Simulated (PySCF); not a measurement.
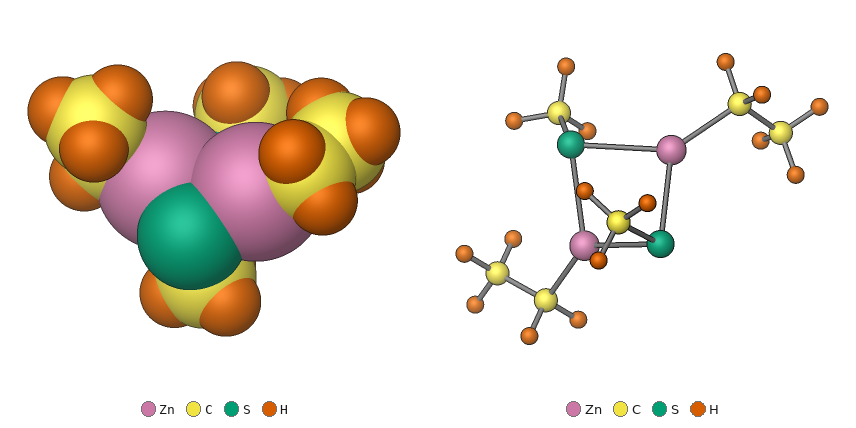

The same structure drawn twice, from different directions.

The computed structure is the end point of a PBE0-D3(BJ)/def2-SVP optimisation. No frequency run is at hand to confirm it as a minimum.

Description:

Formula C6H16S2Zn2. This geometry has C1 symmetry. Coordination, clear cases only: 6 C tetrahedral; 2 S trigonal pyramidal.

Run time: the PBE0-D3(BJ)/def2-SVP geometry optimisation behind this (26 atoms in its input) took 7.6 min on 2 threads of AMD EPYC 9R45, with a peak memory of 2.1 GiB. The host was shared, so the time is rough.
